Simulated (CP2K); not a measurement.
# S2F2 (SMILES FS(F)=S) at HF/3-21G

Aim: the vertical ionisation energy of S2F2 at HF/3-21G, from 2 runs. 

The results are computed with CP2K 2026.2.

5 further runs of the same task are left out: 4 that didn't finish, 1 set aside as unsound or not needed.

**1. The system as given**

S2F2: 4 atoms, total charge 0, spin state singlet. SMILES: `FS(F)=S`. The shape is that of a PBE0-D4/def2-TZVP optimisation.

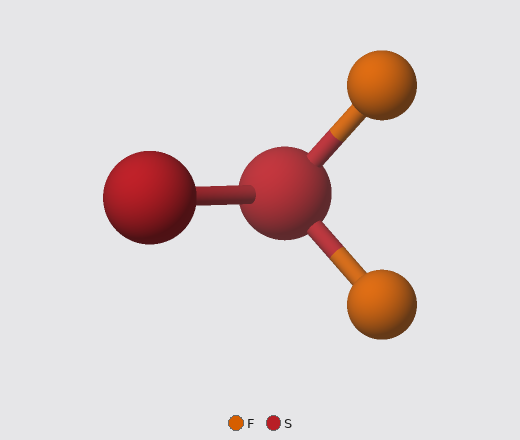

Viewed from a chosen angle; fluorine orange, sulfur red.

**2. A single-point energy at HF/3-21G**

Input file calc.inp:

```
&GLOBAL
 PROJECT calc
 RUN_TYPE ENERGY
 PRINT_LEVEL MEDIUM
&END GLOBAL

&FORCE_EVAL
 METHOD Quickstep
 &DFT
  BASIS_SET_FILE_NAME ./3_21g.basis
  POTENTIAL_FILE_NAME POTENTIAL
  ! Quickstep
  &QS
   METHOD GAPW
   EPS_DEFAULT 1.0E-10
  &END QS
  &MGRID
   CUTOFF 280
   REL_CUTOFF 50
   NGRIDS 4
  &END MGRID
  &POISSON
   PERIODIC NONE
   POISSON_SOLVER WAVELET
  &END POISSON
  &SCF
   SCF_GUESS ATOMIC
   EPS_SCF 1.0E-07
   MAX_SCF 100
   ADDED_MOS 10
   &DIAGONALIZATION
    ALGORITHM STANDARD
   &END DIAGONALIZATION
   &MIXING
    METHOD DIRECT_P_MIXING
    ALPHA 0.4
   &END MIXING
  &END SCF
  ! exchange and correlation
  &XC
   &XC_FUNCTIONAL NONE
   &END XC_FUNCTIONAL
   ! exact exchange
   &HF
    FRACTION 1
    &SCREENING
     EPS_SCHWARZ 1.0E-10
    &END SCREENING
    &MEMORY
     MAX_MEMORY 1050
    &END MEMORY
   &END HF
  &END XC
  &PRINT
   &MOMENTS
    PERIODIC F
    REFERENCE COM
    MAX_MOMENT 1
   &END MOMENTS
   &MO ON
    ENERGIES T
    OCCUPATION_NUMBERS T
    NDIGITS 6
    &EACH
     QS_SCF 0
    &END EACH
    ADD_LAST NUMERIC
   &END MO
   &LOWDIN ON
   &END LOWDIN
   &HIRSHFELD OFF
   &END HIRSHFELD
  &END PRINT
 &END DFT
 ! atoms, cell and kinds
 &SUBSYS
  &CELL
   ABC 12.5 12.5 12.5
   PERIODIC NONE
  &END CELL
  &COORD
   UNIT bohr
   F      1.3888164     0.6364409     2.2658761
   S     -0.9087504    -0.1702076     0.4549138
   F      0.5923536    -2.6124330    -0.5408207
   S     -1.0724385     2.1461809    -2.1799692
  &END COORD
  &TOPOLOGY
   &CENTER_COORDINATES
   &END CENTER_COORDINATES
  &END TOPOLOGY
  &KIND F
   BASIS_SET 3-21G
   POTENTIAL ALL
   LEBEDEV_GRID 194
   RADIAL_GRID 100
  &END KIND
  &KIND S
   BASIS_SET 3-21G
   POTENTIAL ALL
   LEBEDEV_GRID 194
   RADIAL_GRID 100
  &END KIND
 &END SUBSYS
&END FORCE_EVAL
```

On the command line:

```sh
OMP_NUM_THREADS=1 cp2k.psmp calc.inp > calc.out
```

The program printed:

```text
CP2K| version string:                                       CP2K version 2026.2
[...]
 GLOBAL| Method name                                                        CP2K
[...]
 GLOBAL| Run type                                                         ENERGY
[...]
 DFT| Spin restricted Kohn-Sham (RKS) calculation                            RKS
 DFT| Multiplicity                                                             1
[...]
 DFT| Charge                                                                   0
[...]
 QS| Method:                                                                GAPW
[...]
 QS| Density cutoff [a.u.]:                                                140.0
[...]
 QS| Relative density cutoff [a.u.]:                                        25.0
[...]
                             - Atoms:                                          4
[...]
                             - Spherical basis functions:                     44
[...]
 Number of electrons:                                                         50
[...]
     1 P_Mix/Diag. 0.40E+00    1.2     0.29392557      -989.5363185328 -9.90E+02
[...]
    19 DIIS/Diag.  0.10E-06    0.6     0.00000004      -988.7591042467  3.41E-13
  *** SCF run converged in    19 steps ***
[...]
  Overlap energy of the core charge distribution:               0.00000025873070
  Self energy of the core charge distribution:               -553.01376362727649
  Core Hamiltonian energy:                                   -461.05004891776957
  Hartree energy:                                              84.62167194850417
  Exchange-correlation energy:                                  0.00000000000000
  Hartree-Fock Exchange energy:                               -70.22361196346726
[...]
                     Mulliken Population Analysis
 #  Atom  Element  Kind  Atomic population                           Net charge
       1     F        1          9.428552                             -0.428552
       2     S        2         14.851401                              1.148599
       3     F        1          9.428550                             -0.428550
       4     S        2         16.291497                             -0.291497
 # Total charge                             50.000000                  0.000000
[...]
  Dipole moment [Debye]
    X= -0.1571836E+01 Y= -0.9217463E+00 Z=  0.1513099E+01  Total=      2.3684917
 ENERGY| Total FORCE_EVAL ( QS ) energy [hartree]           -988.759104246655397
[...]
```

Wall time 14 s (1 thread of Arm Neoverse V2, shared host); peak memory 0.72 GiB.

**3. The doublet cation at the same level**

Input file job.inp:

```
&GLOBAL
  PROJECT_NAME job
  RUN_TYPE ENERGY
  PRINT_LEVEL MEDIUM
&END GLOBAL

&FORCE_EVAL
  METHOD QS
  &DFT
    BASIS_SET_FILE_NAME ./3_21g.basis
    POTENTIAL_FILE_NAME POTENTIAL
    CHARGE 1
    MULTIPLICITY 2
    UKS T
    &QS
      METHOD GAPW
      EPS_DEFAULT 1.0E-10
    &END QS
    ! real-space grids
    &MGRID
      CUTOFF 280
      REL_CUTOFF 50
      NGRIDS 4
    &END MGRID
    &POISSON
      PERIODIC NONE
      POISSON_SOLVER WAVELET
    &END POISSON
    ! SCF settings
    &SCF
      SCF_GUESS ATOMIC
      EPS_SCF 1.0E-07
      MAX_SCF 150
      ADDED_MOS 3
      &DIAGONALIZATION
        ALGORITHM STANDARD
      &END DIAGONALIZATION
      &MIXING
        METHOD DIRECT_P_MIXING
        ALPHA 0.4
      &END MIXING
    &END SCF
    ! exchange and correlation
    &XC
      &XC_FUNCTIONAL NONE
      &END XC_FUNCTIONAL
      ! exact exchange
      &HF
        FRACTION 1
        &SCREENING
          EPS_SCHWARZ 1.0E-10
          SCREEN_ON_INITIAL_P F
        &END SCREENING
        &INTERACTION_POTENTIAL
          POTENTIAL_TYPE COULOMB
        &END INTERACTION_POTENTIAL
        &MEMORY
          MAX_MEMORY 1050
        &END MEMORY
      &END HF
    &END XC
    ! extra output
    &PRINT
      &MOMENTS
        PERIODIC F
        REFERENCE COM
        MAX_MOMENT 1
      &END MOMENTS
      &MO ON
        ENERGIES T
        OCCUPATION_NUMBERS T
        NDIGITS 6
        &EACH
          QS_SCF 0
        &END EACH
        ADD_LAST NUMERIC
      &END MO
      &LOWDIN ON
      &END LOWDIN
      &HIRSHFELD OFF
      &END HIRSHFELD
    &END PRINT
  &END DFT
  ! atoms, cell and kinds
  &SUBSYS
    ! box in angstrom
    &CELL
      ABC [angstrom] 12.5 12.5 12.5
      PERIODIC NONE
    &END CELL
    &COORD
      F      6.901220     6.710155     7.426320
      S      5.685400     6.283295     6.468000
      F      6.479750     4.990925     5.941080
      S      5.598780     7.509075     5.073680
    &END COORD
    &KIND F
      BASIS_SET 3-21G
      POTENTIAL ALL
      LEBEDEV_GRID 194
      RADIAL_GRID 100
    &END KIND
    &KIND S
      BASIS_SET 3-21G
      POTENTIAL ALL
      LEBEDEV_GRID 194
      RADIAL_GRID 100
    &END KIND
  &END SUBSYS
&END FORCE_EVAL
```

On the command line:

```sh
OMP_NUM_THREADS=1 cp2k.psmp job.inp > job.out
```

The program printed:

```text
CP2K| version string:                                       CP2K version 2026.2
[...]
 GLOBAL| Method name                                                        CP2K
[...]
 GLOBAL| Run type                                                         ENERGY
[...]
 DFT| Spin unrestricted (spin-polarized) Kohn-Sham calculation               UKS
 DFT| Multiplicity                                                             2
[...]
 DFT| Charge                                                                   1
[...]
 QS| Method:                                                                GAPW
[...]
 QS| Density cutoff [a.u.]:                                                140.0
[...]
 QS| Relative density cutoff [a.u.]:                                        25.0
[...]
                             - Atoms:                                          4
[...]
                             - Spherical basis functions:                     44
[...]
 Number of electrons:                                                         25
[...]
     1 P_Mix/Diag. 0.40E+00    1.3     0.16931377      -977.1543312758 -9.77E+02
[...]
    23 DIIS/Diag.  0.16E-06    0.8     0.00000006      -988.4026469244 -5.68E-13
  *** SCF run converged in    23 steps ***
[...]
  Overlap energy of the core charge distribution:               0.00000025873082
  Self energy of the core charge distribution:               -553.01376362727649
  Core Hamiltonian energy:                                   -461.52311734673452
  Hartree energy:                                              85.07385397584781
  Exchange-correlation energy:                                  0.00000000000000
  Hartree-Fock Exchange energy:                               -69.89097970459144
[...]
  Ideal and single determinant S**2 :                    0.750000       0.758313
[...]
                     Mulliken Population Analysis
 #  Atom  Element  Kind  Atomic population (alpha,beta) Net charge  Spin moment
       1     F        1         4.687003     4.639410    -0.326413     0.047593
       2     S        2         7.317455     7.413161     1.269384    -0.095705
       3     F        1         4.687004     4.639404    -0.326408     0.047601
       4     S        2         8.308537     7.308026     0.383437     1.000511
 # Total charge and spin       25.000000    24.000000     1.000000     1.000000
[...]
  Dipole moment [Debye]
    X= -0.2511302E+01 Y=  0.1438112E+01 Z= -0.9519734E+00  Total=      3.0464823
 ENERGY| Total FORCE_EVAL ( QS ) energy [hartree]           -988.402646924355622
[...]
```

Run time: 21 s. Hardware: 1 thread of Arm Neoverse V2, shared host; peak memory 0.77 GiB.

**4. Summary of results**

Level: HF/3-21G.

| quantity | value |
| --- | --- |
| singlet S2F2: total energy | -988.75910 Eh |
| singlet S2F2: dipole moment | 2.37 D |
| singlet S2F2: HOMO energy | -10.87 eV |
| singlet S2F2: LUMO energy | 1.52 eV |
| singlet S2F2: HOMO–LUMO gap | 12.39 eV |
| doublet cation: total energy | -988.40265 Eh |
| doublet cation: HOMO energy (highest over α and β) | -19.11 eV |
| doublet cation: LUMO energy (lowest over α and β) | -8.64 eV |
| doublet cation: ⟨S²⟩ | 0.758 |
| vertical ionisation energy (to the doublet cation) | 9.700 eV |

The vertical ionisation energy comes to 9.70 eV (936 kJ/mol). The negative HOMO energy of the first species, 10.87 eV, lies 1.18 eV above that difference.
